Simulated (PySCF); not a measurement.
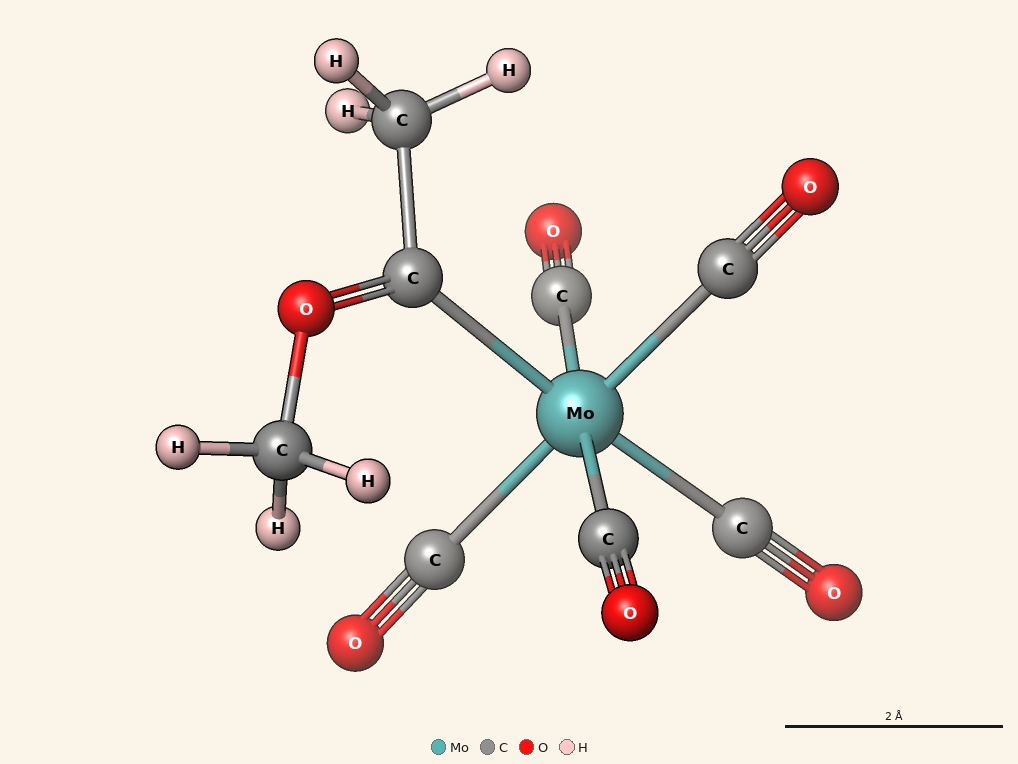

Depth is shown by fading: the farther an atom, the more it takes the colour of the background. Charge 0, singlet. The geometry was computed by an optimisation with PBE0-D3(BJ)/def2-SVP. No frequency run is at hand to confirm it as a minimum. Masses are those of the most abundant isotopes; constants are for the rigid equilibrium geometry.

Q: Classify the rotor and give the rotational constants (GHz).

A: An asymmetric top (C1): A = 0.530, B = 0.463, C = 0.425 GHz. Ray's parameter κ is −0.27, nearer the prolate limit.

The PBE0-D3(BJ)/def2-SVP geometry optimisation behind this (21 atoms in its input) took 4.5 min on 2 threads of Intel Xeon 6975P-C, with a peak memory of 1.8 GiB. The host was shared, so the time is rough.
